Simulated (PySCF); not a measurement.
## NMR shielding calculation, with input and output: C5H9NO

- system: C5H9NO (2-piperidone)
- method: GIAO PBE0/pcSseg-1 NMR shielding, non-relativistic, gas phase (PySCF 2.14.0)

The geometry comes from this level: GFN2-xTB, MD frame at 625 fs, 300 K. It belongs to a series of runs on one base structure; here: MD frame at 625 fs, 300 K. Figures and captions count atoms from 1; the log counts them from 0 in places.

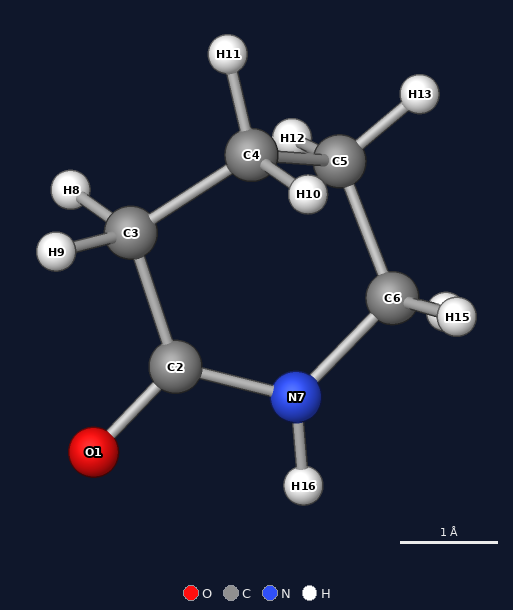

Fig. 1: The structure (ball-and-stick view, seen at a tilt; atoms are numbered from 1 in the order of the input).

The input
```
{"job": {"kind": "nmr", "xc": "PBE0", "basis": "pcSseg-1", "pop": false}, "charge": 0, "multiplicity": 1}
O      1.838800     0.689000     0.278900
C      0.695600     0.266200     0.398200
C      0.411900    -1.127300    -0.108700
C     -0.912700    -1.592000     0.532000
C     -1.929800    -0.510800     0.076400
C     -1.612100     0.727500     0.893800
N     -0.212600     1.066200     0.929900
H      0.458600    -1.154000    -1.229300
H      1.327600    -1.665900     0.136200
H     -0.943700    -1.612400     1.632500
H     -1.227500    -2.561100     0.145400
H     -1.904800    -0.286100    -0.972600
H     -2.928900    -0.862400     0.341100
H     -2.222800     1.570900     0.517000
H     -1.822700     0.568500     1.954000
H      0.131400     1.976800     1.070700
```

The first line tells a small driver script what to run in PySCF; the rest is the geometry in Å.

Launch command:
```bash
OMP_NUM_THREADS=1 python <driver script> task.json out
```

Output
```
coarse grid: 13160 points
cycle   1  E = -325.3122809079  dE =  1.192e+00  |g| = 8.605e-01  |ddm| = 3.513e+00
cycle   2  E = -324.8036264974  dE =  5.087e-01  |g| = 1.801e+00  |ddm| = 2.846e+00
cycle   3  E = -325.4537995749  dE = -6.502e-01  |g| = 2.088e-01  |ddm| = 2.243e+00
cycle   4  E = -325.4622818049  dE = -8.482e-03  |g| = 8.554e-02  |ddm| = 2.203e-01
cycle   5  E = -325.4638319423  dE = -1.550e-03  |g| = 1.389e-02  |ddm| = 6.622e-02
cycle   6  E = -325.4638659850  dE = -3.404e-05  |g| = 6.521e-03  |ddm| = 1.412e-02
cycle   7  E = -325.4638748623  dE = -8.877e-06  |g| = 1.130e-03  |ddm| = 5.341e-03
final grid: 126592 points
cycle   8  E = -325.5151876857  dE = -2.222e-05  |g| = 1.341e-02  |ddm| = 3.151e-02
cycle   9  E = -325.5150946856  dE =  9.300e-05  |g| = 2.573e-02  |ddm| = 3.015e-02
cycle  10  E = -325.5152233611  dE = -1.287e-04  |g| = 2.429e-03  |ddm| = 2.116e-02
cycle  11  E = -325.5152246235  dE = -1.262e-06  |g| = 2.510e-04  |ddm| = 1.955e-03
cycle  12  E = -325.5152246367  dE = -1.321e-08  |g| = 6.687e-05  |ddm| = 3.148e-04
cycle  13  E = -325.5152246374  dE = -6.702e-10  |g| = 3.782e-05  |ddm| = 7.071e-05
cycle  14  E = -325.5152246377  dE = -2.750e-10  |g| = 4.982e-06  |ddm| = 2.704e-05
```

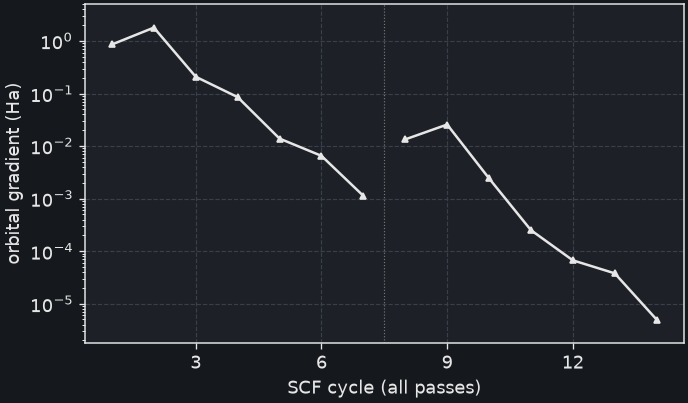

Fig. 2: Convergence of the self-consistent field: orbital gradient against the SCF cycle. The dotted line marks the change from a coarse to the final integration grid. The first 7 cycles use a coarse grid, the final grid takes over at cycle 8, and the field converges after 14 cycles in all.

```
converged SCF energy = -325.5152246377

GIAO shielding tensors (ppm)
atom      isotropic    diamagn.    paramagn.     s11        s22        s33       span
  0 O     -109.293     401.480    -510.773   -374.976   -225.344    272.441    647.417
  1 C       10.533     245.511    -234.978    -79.857     10.398    101.058    180.915
  2 C      147.520     248.756    -101.236    125.424    149.382    167.754     42.330
  3 C      159.850     248.612     -88.762    150.238    161.350    167.962     17.724
  4 C      157.997     248.089     -90.092    145.524    159.736    168.730     23.206
  5 C      143.427     241.132     -97.705    130.477    144.536    155.267     24.790
  6 N      146.485     329.581    -183.095     51.471    154.610    233.374    181.903
  7 H       28.468      29.846      -1.378     25.378     26.935     33.091      7.713
  8 H       28.899      29.950      -1.051     24.998     27.457     34.242      9.245
  9 H       29.968      30.009      -0.040     26.798     27.645     35.461      8.663
 10 H       29.740      29.336       0.403     25.170     27.487     36.562     11.392
 11 H       30.672      30.848      -0.177     27.034     28.373     36.608      9.574
 12 H       29.829      28.519       1.310     25.664     27.371     36.452     10.789
 13 H       28.135      27.454       0.681     23.065     26.906     34.435     11.370
 14 H       28.098      28.073       0.025     22.550     27.414     34.329     11.779
 15 H       27.192      34.704      -7.512     21.923     25.549     34.105     12.182
```

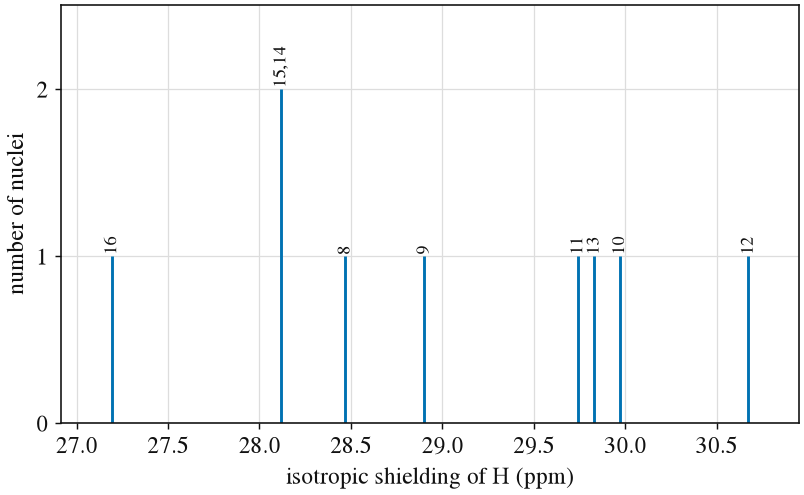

Fig. 3: Isotropic shieldings of the hydrogen nuclei in this fixed geometry, labelled by atom number; shielding grows to the right, so chemical shift grows to the left. The least shielded is H16 (27.2 ppm), the most shielded H12 (30.7 ppm).

Key numbers

| quantity | value |
| --- | --- |
| outcome | converged |
| total energy | −325.515225 hartree |
| HOMO | −6.67 eV |
| LUMO | 0.84 eV |
| dipole moment | 4.31 D |
| isotropic shielding, O | −109.3 ppm |
| isotropic shielding, C | 10.5 to 159.8 ppm |
| isotropic shielding, N | 146.5 ppm |
| isotropic shielding, H | 27.2 to 30.7 ppm |
| hardware | 1 CPU thread, shared host |
| wall time | 48 s |
| peak memory | 0.77 GiB |

Hardware used: one thread of Intel Xeon at 2.5 GHz. The machine was shared with other jobs.
